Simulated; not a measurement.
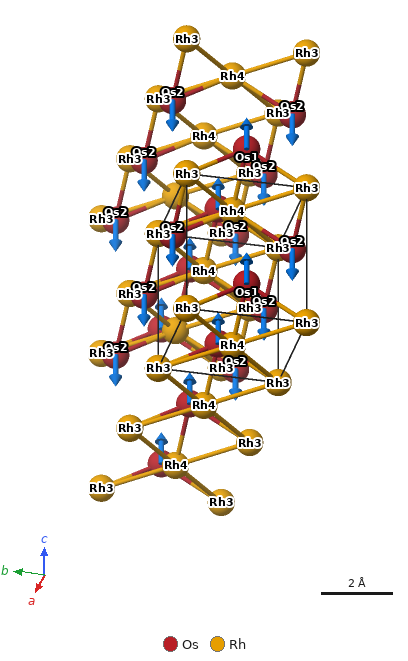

A relaxation of crystalline OsRh (built on the litharge_129 type) (coarse preliminary run). The starting structure is drawn; blue arrows show the displacements (the part carried along by the change of the cell is left out), at their true length.

The picture is a ball-and-stick view of the cell of the calculation, repeated 3 × 1 × 2 with one cell outlined, seen from a free direction.

Case: litharge type (P4/nmm, No. 129).

Computed with an electronic-structure code, DFT PBE, scalar-relativistic, plane waves, PAW.

Input file:
```yaml
crystal:
  lattice:
    - [3.5065128362, 0.0, 0.0]
    - [0.0, 3.5065128362, 0.0]
    - [0.0, 0.0, 4.4307838826]
  atoms:
    - { symbol: Os, position: [0.0, 0.5, 0.2351] }
    - { symbol: Os, position: [0.5, 0.0, 0.7649] }
    - { symbol: Rh, position: [0.0, 0.0, 0.0] }
    - { symbol: Rh, position: [0.5, 0.5, 0.0] }
basis:
  ecutwfc: 420
kpoints:
  mp_grid: { grid: [6, 6, 4] }
hamiltonian:
  xc: pbe
scf:
  occupations: { method: gaussian, width: 0.1 }
  lower_state_search: "off"
output:
  forces: true
  stress: true
  eigenvalues: true
relax:
  adjacent_minimum: "off"
  f_tol: 0.04
  max_steps: 70
  cell: { stress_tol: 0.4 }
```

Command:
```bash
dft run input.yaml --threads 1 --pin off --max-ram 2560MiB --backend cpu --events-out ev --progress --plain --runs-dir out
```

**What happened in the run?**

The energy falls by 25.525 eV per cell of the calculation in 9 accepted moves (10 points after the start). Largest force component: 28 eV/Å at the start, 0.0015 eV/Å at the end. The pressure goes from 256.64 to 0.08 GPa. The SCF was repeated once at an unchanged geometry on a basis and grid sized afresh for the cell, which shifted the energy by 6.5 meV per cell of the calculation at most. The largest moves relative to the cell, 1.04 Å, are those of Os1 and Os2. Os1 goes along +c. Rh stays in place. The drawn cell changes as follows: a = b 3.507 → 3.803 Å (+8.5 %), c 4.431 → 3.910 Å (−11.8 %); the volume changes by +3.8 %. Near-neighbour distances that change, for instance: Os1–Rh3 3.816 → 2.727 Å, Os1–Os2 3.414 → 2.689 Å, Os1–Rh3 (another image) 2.039 → 2.727 Å, Rh3–Rh4 2.479 → 2.689 Å. New bonds form: Os1–Os2 (3.41 → 2.69 Å), Os1–Rh3 (3.82 → 2.73 Å), Os1–Rh4 (3.82 → 2.73 Å), Os2–Rh3 (3.82 → 2.73 Å). Bond angles that change, for instance: Rh3–Os1–Rh3 118.6° → 88.4°, Rh3–Os1–Rh4 74.9° → 59.1°. The space group (tolerance 0.01 Å) goes from P4/nmm (No. 129) to P4/mmm (No. 123).

Time and hardware: the PBE cell relaxation behind this (4 atoms in its input) took 21 s of wall time on one thread of Intel Xeon 6975P-C (Granite Rapids), with a peak memory of 0.41 GiB. The host was shared with other jobs. The program was a development build.
